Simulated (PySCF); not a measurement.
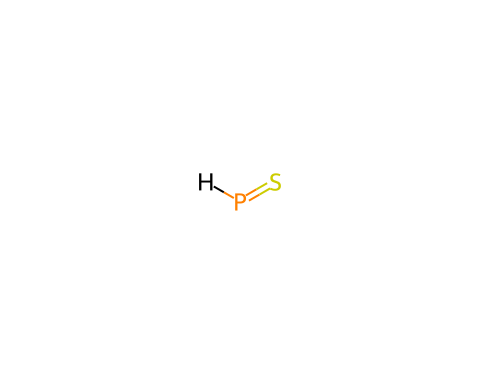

Structural formula above. Computed geometry: PBE0-D3(BJ)/def2-SVP optimisation. No frequency run is at hand to confirm it as a minimum.

Describe the 3D structure.

The molecule is HPS. As SMILES it reads `P=S`. The point group is Cs. Coordination: 1 P bent.

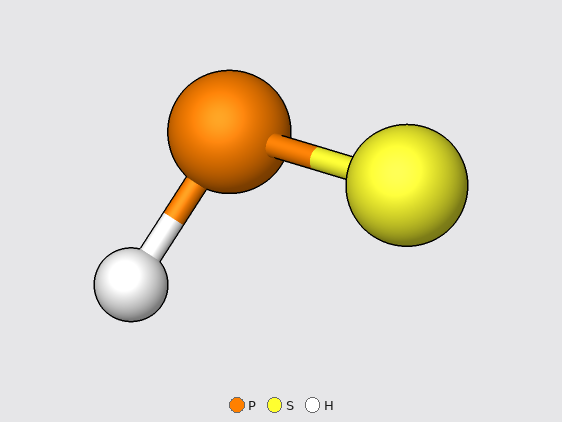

Time and hardware: the PBE0-D3(BJ)/def2-SVP geometry optimisation behind this (3 atoms in its input) took 2.2 s of wall time on one thread (processor not recorded).
